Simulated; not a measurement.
**Run report: MgO, geometry relaxation (part 1 of 3)**

The run: geometry relaxation of MgO (slab, 4 atoms in the cell). Method and program: DFT PBE+D3(BJ), scalar-relativistic, plane waves, PAW, PAW set soft_1, no spin polarisation.

The input holds or restrains some coordinates. Forces given for the steps count only the free coordinates. Figures and captions count atoms from 1; the log counts them from 0 in places.

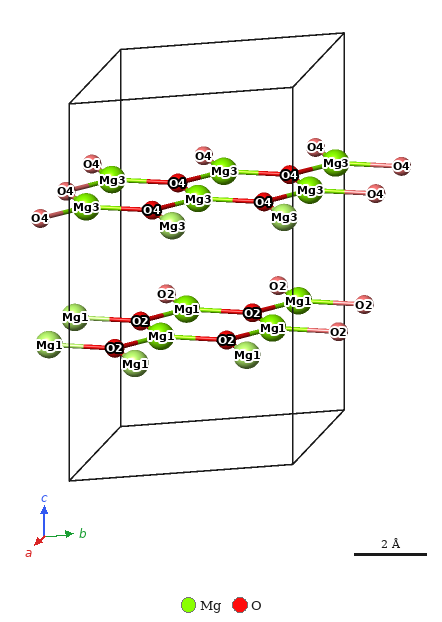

*The structure as given in the input (ball-and-stick view of the 2 × 2 repeat of the cell, with the vacuum cut short, seen slightly off an axis; neighbours outside the cell are drawn fainter; atoms are numbered from 1 in the order of the input). An atom can appear more than once, as a periodic image.*

Near neighbours in the periodic cell (some may lie outside the picture): Mg has 3 O at 1.90 Å; O has 3 Mg at 1.90 Å.

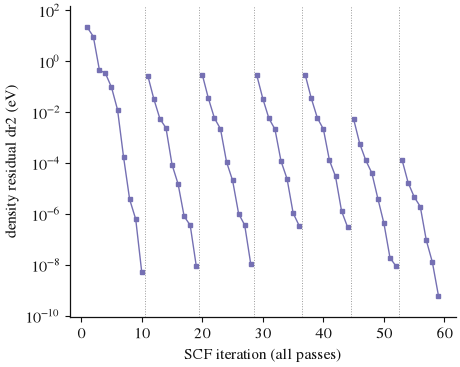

*Convergence of the self-consistent field: density residual dr2 against the SCF iteration. The dotted lines part the SCF passes of the relaxation: geometry steps, rejected trials and re-solves on a re-selected basis.*

The 7 passes take 7 to 10 iterations each, 59 in all.

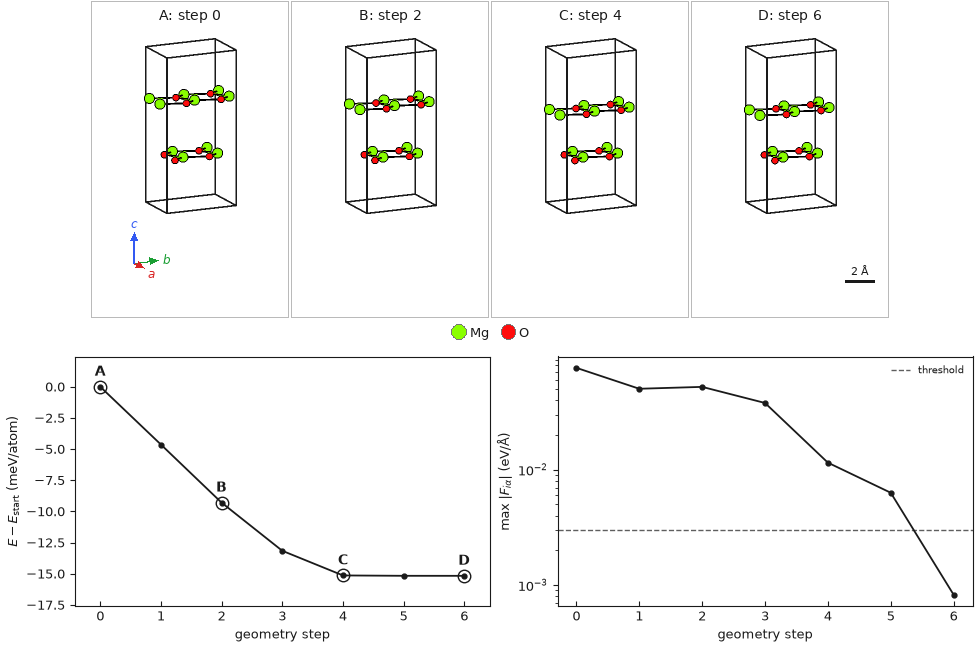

*Frames of the restrained relaxation (ball-and-stick view of the 2 × 2 repeat of the cell, with the vacuum cut short, seen slightly off an axis) above the curves, on which the letters mark them (the first geometry is step 0 here and step 1 in the log).*

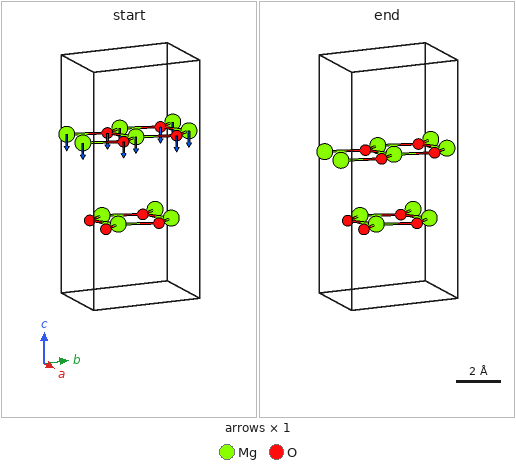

*Before (left) and after (right) the restrained relaxation, at one scale (ball-and-stick view of the 2 × 2 repeat of the cell, with the vacuum cut short, seen slightly off an axis). The blue arrows give the displacements, at true length.*

Mg3 moves most: 0.80 Å. Largest moves by element: Mg 0.80 Å, O 0.79 Å. The lattice vectors keep their values. After 6 geometry steps the energy has fallen by 15.2 meV per atom. Largest force component: 0.076 eV/Å at the start, 0.00083 eV/Å at the end. (Atoms are counted from 1 in the order of the input.)

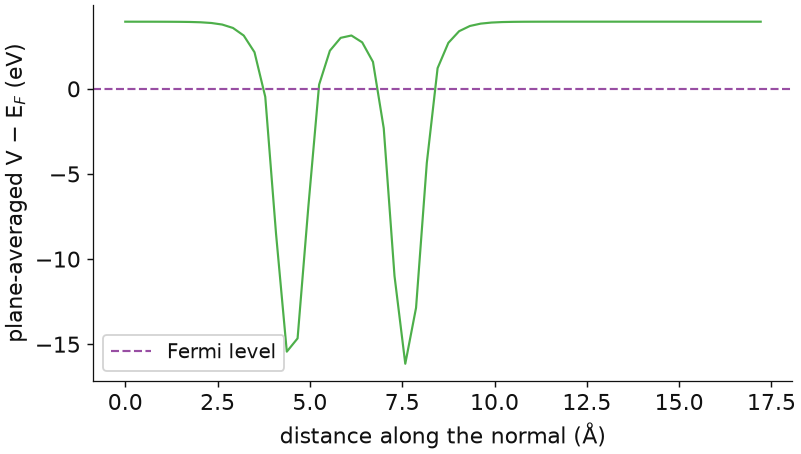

*Plane average of the electrostatic potential energy of an electron across the cell, from the Fermi level.*

The vacuum level lies 3.96 eV above the Fermi level.

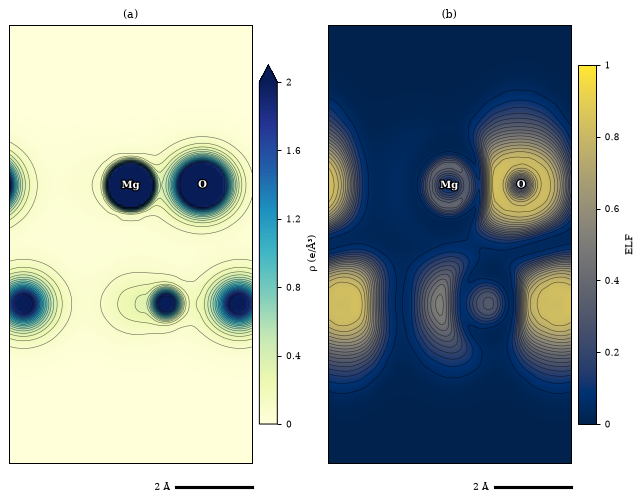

*(a) valence pseudo-density; (b) ELF on the (110) plane of the calculation cell, a cut from vacuum to vacuum.*

Atoms in the plane: Mg and O. Mg–O (1.90 Å): ρ is about 0.53 e/Å³ halfway; the ELF is about 0.40 at the midpoint. The density dies away to nearly zero in the vacuum. The fields are those of the smooth PAW valence density.

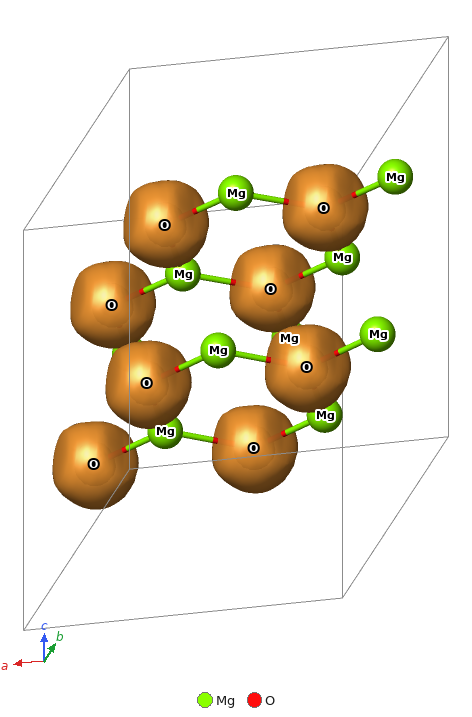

*Isosurface of the ELF at 0.75 (orange), seen at an oblique angle. Core shells and regions of very low density are left out. Sticks mark near contacts.*

Profiles from the grid: Mg–O (1.90 Å): the ELF is about 0.40 at the midpoint.

The input and output of the run follow.

Input file:
```yaml
crystal:
  lattice:
    - [3.2945170974, 0.0, 0.0]
    - [-1.6472585487, 2.8531354995, 0.0]
    - [0.0, 0.0, 17.5]
  atoms:
    - { symbol: Mg, position: [0.3333333333, 0.6666666667, 0.2571428571] }
    - { symbol: O, position: [0.6666666667, 0.3333333333, 0.2568634038] }
    - { symbol: Mg, position: [0.3333333333, 1.0, 0.4806325789] }
    - { symbol: O, position: [0.6666666667, 0.6666666667, 0.4809139376] }
basis:
  ecutwfc: 420
kpoints:
  mp_grid: { grid: [9, 9, 1] }
hamiltonian:
  xc: pbe
  pseudopotentials: { kind: paw, paw: { folder: soft_1 } }
  dispersion: d3bj
scf:
  occupations: { method: gaussian, width: 0.05 }
output:
  forces: true
  eigenvalues: true
  write_density: true
  write_potential: true
  elf: true
  volumetric_format: npy
relax:
  adjacent_minimum: "off"
  f_tol: 0.003
  max_steps: 20
  constraints: [{ site: 0 }, { sites: [1, 2, 3], fix: xy }]
efield:
  axis: 3
  dipole_correction: true
  ramp_width: 0.04
```

Command:
```bash
dft run input.yaml --threads 1 --pin off --max-ram 3072MiB --backend cpu --events-out ev --progress --plain --runs-dir out
```

Log:
```
Engine: dft, x86_64-unknown-linux-gnu
Pseudopotentials: kind: paw
Pseudopotential: Mg, paw, valence charge 10, recommended cutoff 420 eV (normal), [file]
Pseudopotential: O, paw, valence charge 6, recommended cutoff 420 eV (normal), [file]
Functional definition: PBE
  parameter kappa = 0.804
  parameter beta = 0.06672455060314922
  exchange = pbe_x(kappa = kappa, mu = beta*pi^2/3)
  correlation = pbe_c(beta = beta)
Crystal: 4 atoms, lattice volume = 164.495 Å³
Basis set: ecut = 420 eV, 3287 PW (Γ), exchange–correlation on 48×48×240 points (8 copies of the dense FFT grid, shifted against one another)
Bands: 20, of which v1, the nominal top of the filled ones, is band 16 counted from 1 (15 counted from 0)
Symmetry: 1 space group operations
k-points: 41 of 81 (time reversal used)
Non-local potential: Mg, projectors of the file, l = 0: 3, l = 1: 2, l = 2: 1
Non-local potential: O, projectors of the file, l = 0: 2, l = 1: 2, l = 2: 1
PAW form: soft (Blöchl's): semilocal exchange-correlation on the pseudo side does not see the compensation charge
PAW one-centre angular grid: Mg, 110 points (default); XC on 64 Gauss nodes
PAW one-centre angular grid: O, 110 points (default); XC on 64 Gauss nodes
Initial density: superposition of atomic densities (neutral atoms: chi_scale 0, normalization atom)
Initial wavefunctions: pseudopotential atomic-orbital guess
Functional: x = pbe(κ = 0.804, μ = 0.2195149727645171), c = pbe(β = 0.06672455060314922)
SCF iter   1: F=—  HF=-4993.269811 eV  |F-HF|=—  |Δ(HF+E_count)|=         —  Δρ=1.04e-1  dr2=2.17e1  ethr=3.10e-3  p=-0.000 e·Å  D=-1.33e-5 V/Å  ΔV_dip=0.00 eV  dr2_dipole=1.26e-9  V_vac-E_F(+/−)=9.08/9.08 eV  ⟨swp⟩=6.7  Hψ=4349  notcnv=0
efield: sawtooth ramp at fractional position 0.8489 (placed from the atoms, in the widest stretch of the axis that holds none; the zero of the levels goes with the place), width 0.0400; the density the first Hamiltonian is built on has a dipole p = -0.000 e·Å; the dipole correction subtracts the counter field D = -1.33e-5 V/Å, which shifts the + side's vacuum level by +0.00 eV against the − side's; the planar-averaged density in the ramp window peaks in size at 1.4e-5 e/Å³
preconditioner: auto → none  [insulator: Δε(μ)=6.447 eV  Ē_g=15.082 eV  σ=0.050 eV  W_gap=1.00  n_scr=10 (ndim 8)  ℏωp=11.6 eV  f_vac=0.536  D(μ)=0.00/eV (n_scr^D=0)  ε∞_Penn≈1.6]
SCF iter   2: F=—  HF=-4989.121098 eV  |F-HF|=—  |Δ(HF+E_count)|=    4.15e0  Δρ=9.38e-2  dr2=9.39e0  ethr=3.10e-3  p=-0.000 e·Å  D=-3.96e-5 V/Å  ΔV_dip=0.00 eV  dr2_dipole=2.76e-9  V_vac-E_F(+/−)=3.69/3.69 eV  ⟨swp⟩=4.0  Hψ=2266  notcnv=0
SCF iter   3: F=—  HF=-4987.003019 eV  |F-HF|=—  |Δ(HF+E_count)|=    2.12e0  Δρ=1.47e-2  dr2=4.61e-1  ethr=3.10e-3  p=-0.000 e·Å  D=-1.83e-5 V/Å  ΔV_dip=0.00 eV  dr2_dipole=1.40e-9  V_vac-E_F(+/−)=5.21/5.21 eV  ⟨swp⟩=3.0  Hψ=1760  notcnv=0
SCF iter   4: F=—  HF=-4986.994314 eV  |F-HF|=—  |Δ(HF+E_count)|=   8.70e-3  Δρ=1.14e-2  dr2=3.38e-1  ethr=1.44e-3  p=-0.000 e·Å  D=-1.43e-4 V/Å  ΔV_dip=0.00 eV  dr2_dipole=4.42e-8  V_vac-E_F(+/−)=3.14/3.14 eV  ⟨swp⟩=3.9  Hψ=1768  notcnv=0
SCF iter   5: F=—  HF=-4986.934677 eV  |F-HF|=—  |Δ(HF+E_count)|=   5.96e-2  Δρ=6.15e-3  dr2=9.59e-2  ethr=1.06e-3  p=-0.000 e·Å  D=-4.00e-5 V/Å  ΔV_dip=0.00 eV  dr2_dipole=4.16e-10  V_vac-E_F(+/−)=3.61/3.61 eV  ⟨swp⟩=2.2  Hψ=1103  notcnv=0
SCF iter   6: F=—  HF=-4986.915257 eV  |F-HF|=—  |Δ(HF+E_count)|=   1.94e-2  Δρ=2.15e-3  dr2=1.25e-2  ethr=3.00e-4  p=-0.000 e·Å  D=-5.76e-5 V/Å  ΔV_dip=0.00 eV  dr2_dipole=2.00e-9  V_vac-E_F(+/−)=3.84/3.84 eV  ⟨swp⟩=2.8  Hψ=1192  notcnv=0
SCF iter   7: F=—  HF=-4986.912277 eV  |F-HF|=—  |Δ(HF+E_count)|=   2.98e-3  Δρ=2.40e-4  dr2=1.70e-4  ethr=3.90e-5  p=-0.000 e·Å  D=-4.08e-5 V/Å  ΔV_dip=0.00 eV  dr2_dipole=9.87e-10  V_vac-E_F(+/−)=4.00/4.00 eV  ⟨swp⟩=2.4  Hψ=1244  notcnv=0
SCF iter   8: F=—  HF=-4986.912346 eV  |F-HF|=—  |Δ(HF+E_count)|=   6.85e-5  Δρ=3.96e-5  dr2=3.79e-6  ethr=5.32e-7  p=-0.000 e·Å  D=-9.12e-6 V/Å  ΔV_dip=0.00 eV  dr2_dipole=3.03e-9  V_vac-E_F(+/−)=4.02/4.02 eV  ⟨swp⟩=2.0  Hψ=1116  notcnv=0
SCF iter   9: F=—  HF=-4986.912345 eV  |F-HF|=—  |Δ(HF+E_count)|=   4.99e-7  Δρ=2.04e-5  dr2=6.35e-7  ethr=1.19e-8  p=-0.000 e·Å  D=-4.98e-5 V/Å  ΔV_dip=0.00 eV  dr2_dipole=3.39e-9  V_vac-E_F(+/−)=4.02/4.02 eV  ⟨swp⟩=2.0  Hψ=1144  notcnv=0
SCF iter  10: F=-4986.912345 eV  HF=-4986.912345 eV  |F-HF|=4.35e-9  |Δ(HF+E_count)|=   9.83e-8  Δρ=2.00e-6  dr2=5.19e-9  ethr=7.03e-10  p=-0.000 e·Å  D=-2.46e-5 V/Å  ΔV_dip=0.00 eV  dr2_dipole=4.25e-11  V_vac-E_F(+/−)=4.02/4.02 eV  ⟨swp⟩=11.8  Hψ=6699  notcnv=0
SCF 1 converged in 10 iterations: F = -4986.912345 eV  dr2 = 5.19e-9
  greatest PAW one-centre occupation: 1.000 electrons in one spin orbital (limit 2), on the Mg atom at site 0 (counted from 0), in its partial waves of l = 1
relax step   1: F+E_penalty+E_count = -4986.91234499 eV  Δ(F+E_penalty+E_count) = +0.000e0 eV  max|allowed force component| = 7.623e-2 eV/Å  Δτ_max = 0.0000 Å  (10 SCF iters, dr2 threshold 2.25e-7 eV, accepted)
Initial density: handed on by an earlier stage of this run
Initial wavefunctions: those handed on with the density
iter 1 solved again at ethr=8.48e-4 eV; its pass at ethr=3.10e-3 eV (dr2=2.71e-1 eV) is discarded
```

A run of the PBE+D3(BJ) relaxation behind this (4 atoms in its input) took 70 s of wall time on one thread of AMD EPYC 7R43 (Zen 3), with a peak memory of 0.45 GiB. The host was shared with other jobs. The program was a development build.
